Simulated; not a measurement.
# interstitial N in W: molecular dynamics, part 2 of 3

Aim: see whether the interstitial stays in its void or moves on. The start is relaxed first. Runs: 200 steps of 1.5 fs at constant energy, with velocities drawn for 3000 K; 300 steps of 1.5 fs at constant energy, with velocities drawn for 2100 K. The host cell (bcc) has 16 atoms; the extra atom is the last.

DFT LDA, plane waves, PAW, scalar-relativistic, no spin polarisation.

**6. Frames and traces**

The trajectory, every 11 steps (energies from step 0); msd is the mean square displacement from the start, the centre of mass held:

```csv
time (fs),T (K),potential energy change (meV/atom),total energy change (meV/atom),msd N (Å²),msd W (Å²)
0.0,3000,0.0,0.00,0.000,0.000
16.5,2189,98.8,0.11,0.083,0.010
33.0,1068,235.2,0.18,0.106,0.029
49.5,722,277.3,0.15,0.044,0.044
66.0,741,274.9,0.15,0.009,0.048
82.5,1027,240.2,0.17,0.012,0.041
99.0,1733,154.2,0.11,0.010,0.028
115.5,2076,112.5,0.08,0.004,0.019
132.0,1789,147.4,0.15,0.036,0.017
148.5,1609,169.4,0.12,0.130,0.019
165.0,1601,170.3,0.10,0.132,0.024
181.5,1391,195.8,0.12,0.015,0.031
198.0,996,243.9,0.16,0.050,0.035
214.5,1195,219.7,0.15,0.074,0.032
231.0,1762,150.7,0.08,0.006,0.026
247.5,1785,147.9,0.14,0.047,0.022
264.0,1758,151.2,0.11,0.052,0.023
280.5,1532,178.7,0.13,0.142,0.027
297.0,1219,216.8,0.16,0.237,0.032
300.0,1188,220.6,0.16,0.237,0.033
```

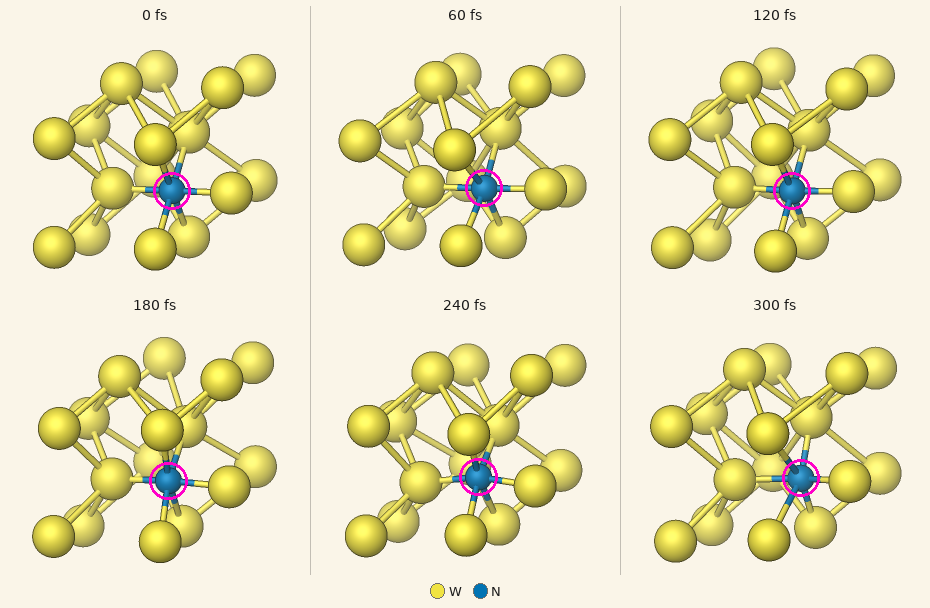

The system at six times, viewed slightly off an axis. Each atom of the cell is drawn once, at one copy chosen for all pictures, so bonds across the cell's faces may be missing. Atoms are followed across the cell's faces. Sticks are the contacts of the first frame, kept unless stretched by 40 %.

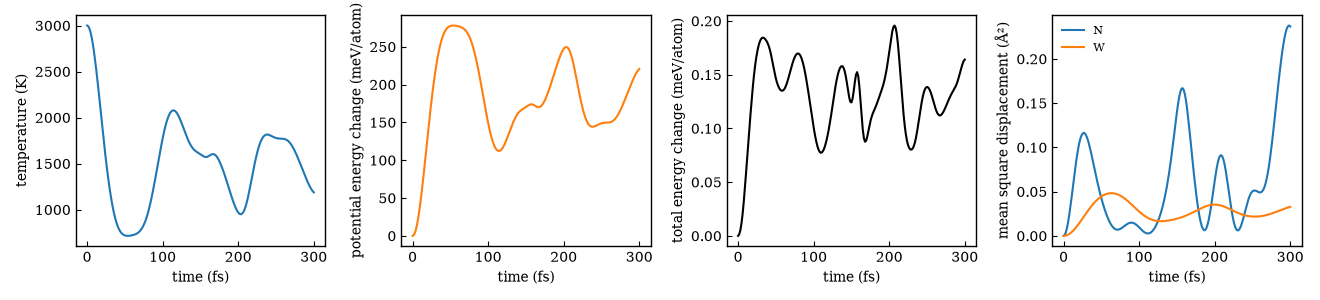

Traces against time; each panel has its own scale.

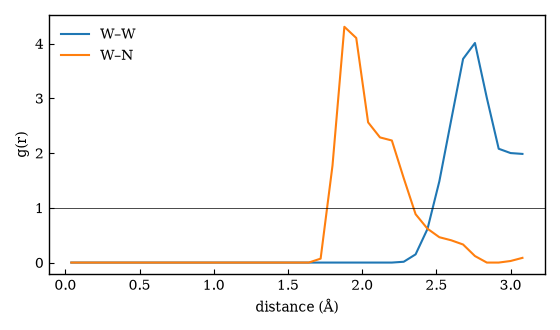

Pair distribution functions over the second half of the run, in bins of 0.08 Å, lightly smoothed, out to 3.2 Å.

First peaks of g(r) that rise above 1 (not always the tallest), and, where a minimum follows, the mean number of second-named atoms round a first-named one up to the next minimum:

```csv
pair,peak (Å),height,minimum (Å),neighbours
W–W,2.76,4.0,-,-
W–N,1.88,4.3,2.84,0.4
```

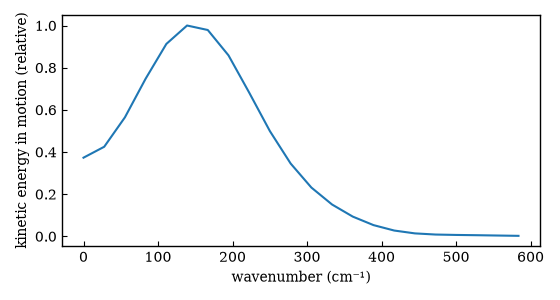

Power spectrum of the mass-weighted velocities; a run of 300 fs resolves no finer than about 220 cm⁻¹.

Maxima of the velocity power spectrum (cm⁻¹, relative height; resolution about 220 cm⁻¹): 140 (100).

**7. Frames from the trajectory**

Positions (Å) and forces (eV/Å):

```xyz
17
Lattice="6.320 0.000 0.000 0.000 6.320 0.000 0.000 0.000 6.320" Properties=species:S:1:pos:R:3:forces:R:3 pbc="T T T" time_fs=49.5 T=722 dE=4.7143
W     0.210   -0.135    0.075   -2.356   -3.964   -0.862
W     3.286    0.117   -0.103    1.040   -2.630    0.899
W    -0.147    3.447    0.089    1.384    1.959   -0.883
W     0.062    0.131    3.189   -0.562   -2.168    0.049
W     1.885    1.345    1.418   -2.564    3.550    2.416
W     3.259    3.143   -0.175   -1.214    1.564    2.808
W     3.179   -0.155    3.051    0.127    1.604    1.913
W     4.793    1.621    1.671    0.234   -0.183   -0.452
W     0.064    3.084    3.189   -0.599    2.131   -0.835
W     1.660    4.619    1.567    0.031    0.337    0.371
W     1.694    1.472    4.864   -1.184    1.606   -2.635
W     2.961    3.029    3.122    3.308    0.906    0.100
W     4.770    4.843    1.562   -0.791   -0.728    1.997
W     4.857    1.809    4.752   -0.668   -3.568   -0.717
W     1.492    4.663    4.725    1.810    0.525   -0.597
W     4.612    4.873    4.853    2.122   -0.902   -3.497
N     0.170    1.670    0.137   -0.117   -0.040   -0.077
17
Lattice="6.320 0.000 0.000 0.000 6.320 0.000 0.000 0.000 6.320" Properties=species:S:1:pos:R:3:forces:R:3 pbc="T T T" time_fs=100.5 T=1794 dE=2.4956
W     0.115   -0.285    0.045   -0.302    3.290    0.053
W     3.407    0.002   -0.085   -2.726    0.473    1.057
W    -0.203    3.549    0.058    1.294   -3.656   -0.623
W     0.028    0.036    3.215    0.808   -0.046   -1.234
W     1.904    1.465    1.549   -2.978    0.360   -0.657
W     3.197    3.260   -0.056    0.275   -1.182   -0.046
W     3.158   -0.146    3.158   -0.723    2.222    0.044
W     4.831    1.633    1.690    0.390   -0.819   -1.771
W     0.005    3.222    3.142    0.256   -0.621    0.086
W     1.660    4.562    1.563    0.409    2.127    0.833
W     1.638    1.533    4.730   -0.343    0.382    0.608
W     3.110    3.054    3.117    1.418    0.857    1.056
W     4.711    4.846    1.712    0.028   -1.214   -0.888
W     4.835    1.659    4.696   -0.249   -0.599    0.795
W     1.532    4.648    4.691    2.039    0.754   -0.086
W     4.722    4.872    4.640   -0.051   -2.172    0.449
N    -0.007    1.641   -0.055    0.457   -0.160    0.325
17
Lattice="6.320 0.000 0.000 0.000 6.320 0.000 0.000 0.000 6.320" Properties=species:S:1:pos:R:3:forces:R:3 pbc="T T T" time_fs=150.0 T=1601 dE=2.8965
W    -0.023   -0.214    0.009    0.408   -3.471   -0.776
W     3.246   -0.076    0.059   -0.365    1.239   -0.502
W    -0.088    3.340   -0.053    0.535    3.283   -0.136
W     0.074   -0.067    3.119   -0.215    1.390    0.626
W     1.582    1.661    1.631    2.653   -0.417    0.999
W     3.158    3.250    0.085    1.188   -1.508   -1.044
W     3.101    0.115    3.269    1.775   -0.701   -1.543
W     4.890    1.558    1.531   -1.497    0.081    0.395
W     0.011    3.276    3.090    2.003   -2.422    0.708
W     1.688    4.742    1.637   -1.039    0.295   -0.906
W     1.544    1.651    4.640    0.451   -0.424    1.202
W     3.382    3.144    3.213   -3.337   -1.541   -0.589
W     4.652    4.745    1.737    1.544    0.757   -3.541
W     4.773    1.411    4.719   -0.260    1.566    0.022
W     1.780    4.719    4.664   -1.829    0.077    1.489
W     4.850    4.659    4.498   -1.120    1.825    4.276
N     0.378    1.571    0.164   -0.896   -0.031   -0.677
17
Lattice="6.320 0.000 0.000 0.000 6.320 0.000 0.000 0.000 6.320" Properties=species:S:1:pos:R:3:forces:R:3 pbc="T T T" time_fs=199.5 T=975 dE=4.1911
W    -0.069   -0.432   -0.080    2.257    4.597    0.323
W     3.045   -0.008    0.137    1.851    0.627   -1.725
W     0.130    3.414   -0.132    0.658   -2.987    1.684
W     0.085   -0.028    3.086   -1.552   -0.135    1.222
W     1.466    1.770    1.687    2.306   -2.374   -2.559
W     3.235    3.076    0.092   -0.830    1.106   -1.154
W     3.195    0.280    3.194   -0.463   -3.865   -0.976
W     4.809    1.498    1.414   -0.025    1.180    1.812
W     0.164    3.125    3.136   -2.630    2.543    0.814
W     1.625    4.934    1.641    0.933   -2.842    1.035
W     1.520    1.702    4.710    0.824   -1.992    1.325
W     3.333    3.109    3.247   -0.993    0.857   -1.380
W     4.738    4.690    1.446   -1.042   -0.155    3.879
W     4.720    1.374    4.775    0.653    2.684   -0.028
W     1.849    4.806    4.769   -1.134   -0.442   -1.649
W     4.818    4.608    4.748   -2.290    1.044   -3.221
N    -0.150    1.497   -0.126    1.476    0.153    0.598
17
Lattice="6.320 0.000 0.000 0.000 6.320 0.000 0.000 0.000 6.320" Properties=species:S:1:pos:R:3:forces:R:3 pbc="T T T" time_fs=250.5 T=1777 dE=2.5324
W     0.076   -0.291   -0.132   -1.770   -2.028    1.215
W     3.074    0.100    0.019    2.565   -2.619   -0.228
W     0.367    3.342   -0.030   -2.864    3.650   -0.004
W    -0.063    0.011    3.195    0.988   -0.179   -0.203
W     1.611    1.626    1.554    0.273   -0.803    2.861
W     3.245    3.046   -0.030   -0.314    2.664    0.700
W     3.279    0.036    3.036   -0.888    0.392    1.819
W     4.737    1.564    1.505    1.228    0.153    0.943
W     0.075    3.184    3.255   -0.753   -0.117   -0.795
W     1.640    4.817    1.718   -0.144   -0.467   -1.098
W     1.600    1.541    4.868    0.191    0.422   -3.051
W     3.146    3.138    3.121    1.275   -0.418    0.444
W     4.757    4.640    1.515    0.208    0.753    0.869
W     4.753    1.626    4.809    0.322   -0.708   -1.337
W     1.757    4.833    4.706   -0.906   -0.934   -0.937
W     4.584    4.705    4.737    2.243    0.052   -0.347
N     0.135    1.522    0.194   -1.654    0.188   -0.851
17
Lattice="6.320 0.000 0.000 0.000 6.320 0.000 0.000 0.000 6.320" Properties=species:S:1:pos:R:3:forces:R:3 pbc="T T T" time_fs=300.0 T=1188 dE=3.7509
W     0.087   -0.201   -0.037   -0.684    0.700    0.775
W     3.337   -0.030   -0.116   -2.295    0.716    1.753
W     0.302    3.485    0.077   -2.344   -2.150   -1.352
W    -0.101    0.035    3.267    1.524    0.259   -1.704
W     1.739    1.384    1.602   -1.214    1.205   -0.695
W     3.174    3.287   -0.089   -0.611   -1.373    0.814
W     3.222   -0.160    3.062   -0.892    3.219    0.832
W     4.780    1.651    1.716    0.214   -1.019   -1.851
W    -0.096    3.258    3.269    2.098   -1.014   -1.682
W     1.664    4.649    1.686    0.205    2.217   -0.948
W     1.717    1.416    4.722   -0.326    1.730   -0.045
W     3.081    3.114    3.054    0.794   -1.012    1.782
W     4.780    4.676    1.697    0.193    0.961   -2.616
W     4.819    1.805    4.736   -1.656   -2.551    0.276
W     1.580    4.747    4.552    1.023   -0.188    2.065
W     4.597    4.790    4.661    2.762   -1.196    1.515
N    -0.427    1.702    0.019    1.207   -0.504    1.082
```

On run 1: The temperature starts at 3000 K and averages 1485 K in the second half, where it ranges from 951 to 1816 K. About half is expected from a start at a minimum: kinetic energy passes into potential energy until both shares match. The total energy strays from its start by at most 0.20 meV/atom, 0.1 % of the mean kinetic energy, which is good for a step of 1.5 fs. No atom gets farther than 0.49 Å from its start, with the drift of the whole removed, against a typical distance of 2.6 Å between sites at the start. The interstitial N17 strays up to 0.49 Å from where this run began and ends 0.49 Å from it (the host's drift taken out), so it has kept its site.

**8. Run 2**

300 steps of 1.5 fs at constant energy, with velocities drawn for 2100 K, starting from the last frame of an earlier run, with new velocities.

The input, input.yaml:

```yaml
accuracy: low
crystal:
  lattice:
    - [6.32, 0.0, 0.0]
    - [0.0, 6.32, 0.0]
    - [0.0, 0.0, 6.32]
  atoms:
    - { symbol: W, position: [0.01378978, -0.03177858, -0.00591586] }
    - { symbol: W, position: [0.52805221, -0.00480535, -0.01829716] }
    - { symbol: W, position: [0.04780181, 0.55136619, 0.01226446] }
    - { symbol: W, position: [-0.01597625, 0.00557008, 0.51686196] }
    - { symbol: W, position: [0.27523986, 0.21900199, 0.25345882] }
    - { symbol: W, position: [0.50223616, 0.52009452, -0.01416635] }
    - { symbol: W, position: [0.50977585, -0.02536241, 0.48447639] }
    - { symbol: W, position: [0.75630725, 0.26124517, 0.27159056] }
    - { symbol: W, position: [-0.01523195, 0.51556195, 0.51732036] }
    - { symbol: W, position: [0.263353, 0.73562485, 0.26685506] }
    - { symbol: W, position: [0.27173052, 0.22398594, 0.7471147] }
    - { symbol: W, position: [0.48754341, 0.49274332, 0.48320087] }
    - { symbol: W, position: [0.75635801, 0.73983438, 0.26852223] }
    - { symbol: W, position: [0.7624797, 0.28553576, 0.74945199] }
    - { symbol: W, position: [0.24994593, 0.75112443, 0.72022506] }
    - { symbol: W, position: [0.72740626, 0.75782951, 0.73745226] }
    - { symbol: "N", position: [-0.06749318, 0.26934359, 0.00296103] }
basis:
  ecutwfc: 420.0
kpoints:
  mp_grid: { grid: [3, 3, 3] }
hamiltonian:
  xc: lda
scf:
  occupations: { method: fermi_dirac, width: 0.15 }
  lower_state_search: "off"
md:
  timestep: 1.5
  n_steps: 300
  ensemble: nve
  temperature: 2100.0
  initial_velocities: maxwell_boltzmann
  seed: 956282
```

The run is started by

```console
dft run input.yaml --threads 4 --pin off --max-ram 10240MiB --backend cpu --events-out ev --progress --plain --runs-dir out
```

Log, shortened:

```text
Warning: md: disabling space-group detection — thermal motion breaks the input geometry's symmetry, so no spatial operation reduces the k-mesh or symmetrises the density; time reversal is kept, so that k and −k are solved as one point where they differ and the mesh holds both, and exact [...]
Warning: RAYON_NUM_THREADS=4 ignored (pool sized by the plan → 4); use --threads N
band count auto-derived: 140 (N_el = 229.0; filled up to band 115; 138 by the electrons, moments and atoms)
[...]
Pseudopotentials: kind: paw
Pseudopotential: W, paw, valence charge 14, recommended cutoff 420 eV (normal), W.paw
[...]
md step    20: t =    30.00 fs  T =  1643.8 K  F+E_penalty+E_count = -162445.87651455 eV  E_kin = 3.399627 eV  conserved = -162442.47688794 eV  (6 SCF iters)
[...]
md step    30: t =    45.00 fs  T =  1636.1 K  F+E_penalty+E_count = -162445.86091708 eV  E_kin = 3.383651 eV  conserved = -162442.47726657 eV  (6 SCF iters)
[...]
md step    39: t =    58.50 fs  T =  1909.6 K  F+E_penalty+E_count = -162446.42860445 eV  E_kin = 3.949259 eV  conserved = -162442.47934548 eV  (3 SCF iters)
md step    40: t =    60.00 fs  T =  1934.4 K  F+E_penalty+E_count = -162446.47983788 eV  E_kin = 4.000555 eV  conserved = -162442.47928288 eV  (6 SCF iters)
```

**9. More of the same log: dynamics from the last frame of the run before**

The log, continued, shortened:

```text
md step    41: t =    61.50 fs  T =  1952.0 K  F+E_penalty+E_count = -162446.51601386 eV  E_kin = 4.037011 eV  conserved = -162442.47900304 eV  (3 SCF iters)
[...]
md step    60: t =    90.00 fs  T =  2287.2 K  F+E_penalty+E_count = -162447.20986406 eV  E_kin = 4.730270 eV  conserved = -162442.47959445 eV  (6 SCF iters)
[...]
  atom   4  W     -1.44696605    -1.05767867    -1.37731478
  atom   5  W     -0.54299733    -1.72532280    -0.15688307
  atom   6  W      0.29938928    -0.18354792     1.97996946
  atom   7  W     -1.77837521     0.91241693    -3.27358111
  atom   8  W      1.07689277     1.58544251     2.18022551
[...]
--- MD trajectory: 300 steps, t = 0.0 → 450.0 fs ---
  final state: T = 1665.8 K   F+E_penalty+E_count = -162445.92315875 eV   E_kin = 3.445160 eV
  conserved energy: peak-to-peak 3.058e-3 eV (1.799e-4 eV/atom) over 450.0 fs
```

Run time: 28 min. Hardware: 4 threads of Intel Xeon Platinum 8488C (Sapphire Rapids), shared host; peak memory 1.4 GiB.

**10. The trajectory**

The trajectory, every 16 steps (energies from step 0); msd is the mean square displacement from the start, the centre of mass held:

```csv
time (fs),T (K),potential energy change (meV/atom),total energy change (meV/atom),msd N (Å²),msd W (Å²)
0.0,2100,0.0,0.00,0.000,0.000
24.0,1783,38.6,0.06,0.190,0.014
48.0,1652,54.7,0.16,0.778,0.042
72.0,2087,1.6,0.06,1.463,0.074
96.0,2194,-11.4,0.08,1.655,0.113
120.0,1850,30.5,0.08,2.154,0.147
144.0,1531,69.4,0.11,2.752,0.154
168.0,2062,4.7,0.05,3.254,0.131
192.0,2115,-1.7,0.08,2.249,0.101
216.0,1883,26.4,0.04,2.375,0.079
240.0,1537,68.7,0.16,3.395,0.061
264.0,2027,8.9,0.06,2.314,0.045
288.0,2156,-6.8,0.09,2.187,0.038
312.0,2036,7.9,0.04,3.203,0.049
336.0,1712,47.3,0.09,3.206,0.072
360.0,1514,71.4,0.07,2.286,0.094
384.0,2042,7.2,0.09,2.309,0.105
408.0,2474,-45.5,0.05,2.683,0.109
432.0,1973,15.6,0.07,2.607,0.117
450.0,1666,52.9,0.09,2.664,0.118
```

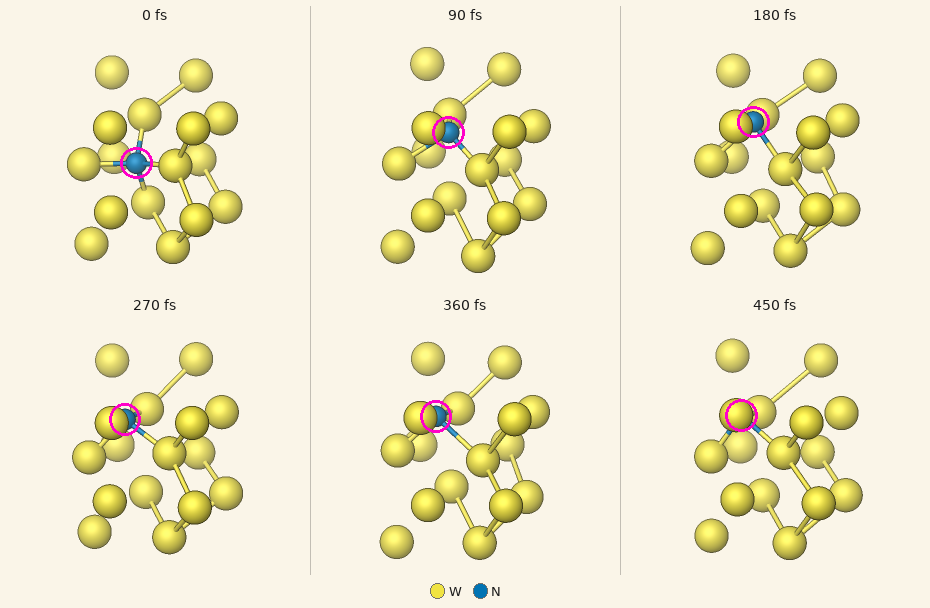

Six frames of the run, seen slightly off an axis. Each atom of the cell is drawn once, at one copy chosen for all pictures, so bonds across the cell's faces may be missing. Atoms are followed across the cell's faces. Sticks are the contacts of the first frame, kept unless stretched by 40 %.

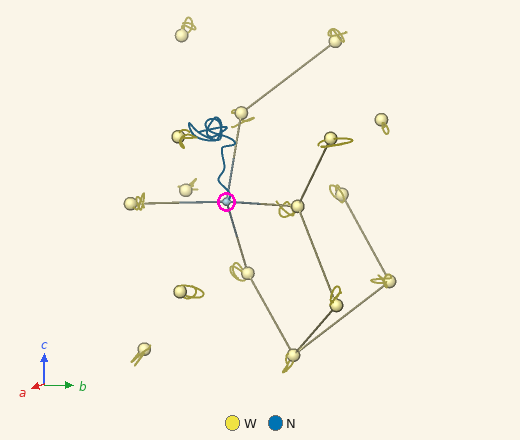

The track of every atom over the whole run, drawn from its starting place (pale balls).

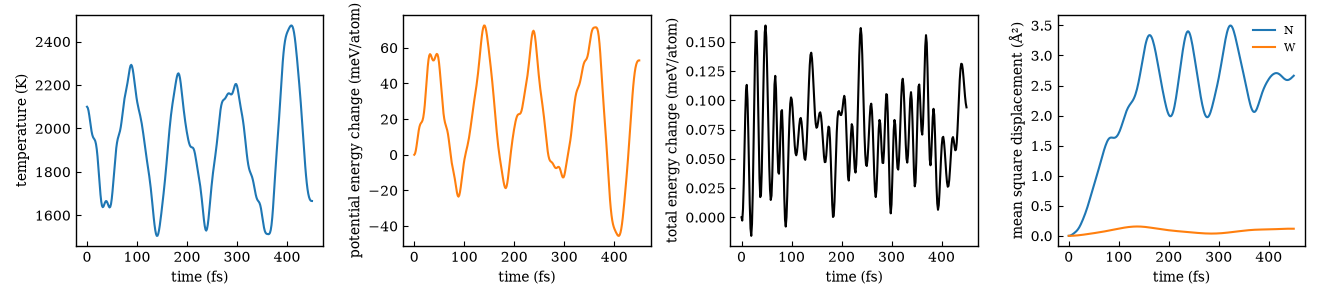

Time series of the run, each on its own scale.

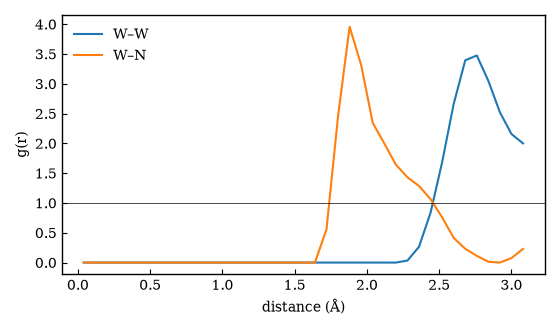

Pair distribution functions over the second half of the run, in bins of 0.08 Å, lightly smoothed, out to 3.2 Å.

First peaks of g(r) that rise above 1 (not always the tallest), and, where a minimum follows, the mean number of second-named atoms round a first-named one up to the next minimum:

```csv
pair,peak (Å),height,minimum (Å),neighbours
W–W,2.76,3.5,-,-
W–N,1.88,4.0,-,-
```

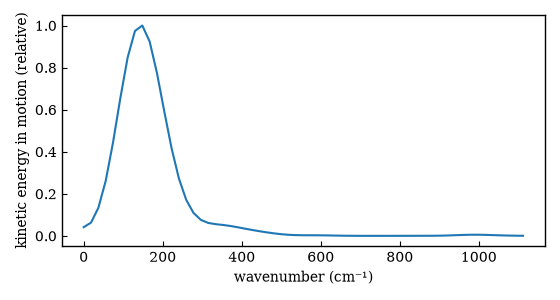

Power spectrum of the mass-weighted velocities; a run of 450 fs resolves no finer than about 150 cm⁻¹.

Maxima of the velocity power spectrum (cm⁻¹, relative height; resolution about 150 cm⁻¹): 150 (100).

[end of part 2 of 3]
